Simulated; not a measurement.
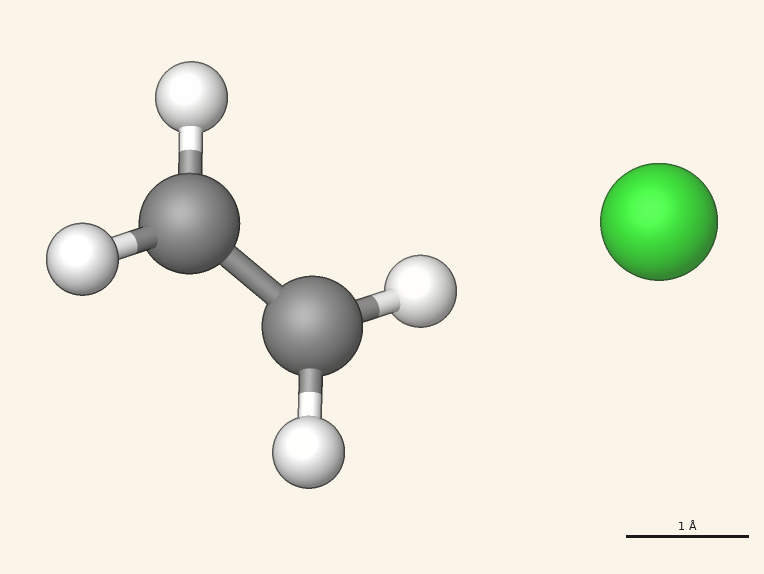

The picture comes from a calculation with the program.

Ball-and-stick drawing of a structure. Colours: chlorine green, carbon grey, hydrogen white.

State: charge −1, singlet.

Description:

The species is C₂H₄Cl⁻. Its SMILES string is `C=C.[Cl-]`. Judged by distances it falls into 2 fragments: Cl, C2H4. It has no ring. Among its groups: alkene. This geometry has Cs symmetry. All atoms lie on one plane. Coordination: 2 C trigonal planar.

The run behind this (7 atoms in its input) took 11 s of wall time on 2 threads of Arm Neoverse V1. The host was shared with other jobs. The program was a development build.
